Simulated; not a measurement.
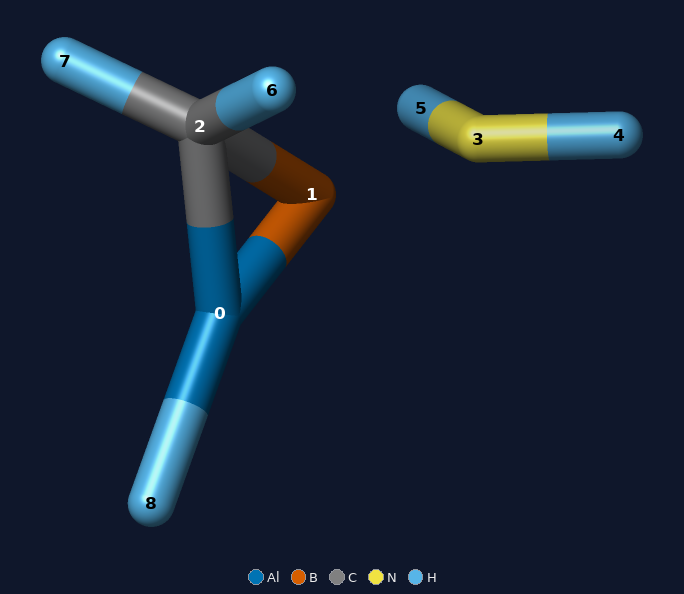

The picture shows the input geometry. Atoms are numbered from 0, in the order of the input.

Input file:

```yaml
crystal:
  periodic: [false, false, false]
  atoms:
    - {symbol: Al, position_ang: [-0.135696, -0.817497, 1.150822]}
    - {symbol: B, position_ang: [-0.097102, 0.018176, 0.093162]}
    - {symbol: C, position_ang: [0.959108, -1.162933, 0.273847]}
    - {symbol: N, position_ang: [-0.842747, 1.639521, -0.988607]}
    - {symbol: H, position_ang: [-1.534727, 1.503010, -1.725443]}
    - {symbol: H, position_ang: [-0.489354, 2.582857, -0.828511]}
    - {symbol: H, position_ang: [0.867209, -2.085124, -0.298317]}
    - {symbol: H, position_ang: [1.967396, -0.959022, 0.631614]}
    - {symbol: H, position_ang: [-0.694849, -1.352359, 2.459131]}
basis:
  gaussian: {orbitals: def2-SVP}
hamiltonian: {xc: pbe, dispersion: d4}
relax: {f_tol: 0.03, max_steps: 250}
```

Command:

```sh
dft run in.yaml --threads 2 --pin off --events-out ev --progress --plain --max-ram 4352MiB
```

Result (its end):

```
mean field -9868.19827201 eV, -362.6495975914 hartree, gradient 2.2e-5 eV, S^2 0.000000; 1 other end points of the search recorded, 0 dependent functions left out
the calculation of the forces begins
reference -9868.19831112 eV, -362.6495990287 hartree; 18, 18 occupied and 67, 67 virtual orbitals, 967 factors
Total energy: -9868.34991064 eV, -362.6551702081 hartree
Atom 0 at    -0.297108    -0.589637     1.721303 Å, force    -0.003194     0.021384    -0.019813 eV/Å
Atom 1 at    -0.033477     0.450431     0.003103 Å, force     0.006192    -0.021429     0.018636 eV/Å
Atom 2 at     0.566175    -0.963886    -0.065193 Å, force     0.004200    -0.010408    -0.005616 eV/Å
Atom 3 at    -0.559338     1.335791    -0.944962 Å, force    -0.000716    -0.000887    -0.000874 eV/Å
Atom 4 at    -0.375575     1.248575    -1.947544 Å, force     0.000385    -0.003044    -0.006551 eV/Å
Atom 5 at    -1.134716     2.139444    -0.699858 Å, force    -0.008087     0.009796     0.001246 eV/Å
Atom 6 at     0.700439    -1.592982    -0.968679 Å, force    -0.005105     0.017519     0.014157 eV/Å
Atom 7 at     1.432417    -1.154503     0.630739 Å, force     0.004533    -0.006984    -0.000463 eV/Å
Atom 8 at    -0.299579    -1.506606     3.038790 Å, force     0.001793    -0.005948    -0.000722 eV/Å
Dipole moment:    -0.154611     0.167710    -0.231394 e Å
```

Time and hardware: a run of the calculation behind this (9 atoms in its input) took 37 s of wall time on 2 threads of Intel Xeon Platinum 8259CL. The host was shared, so the time is rough. The program was a development build.
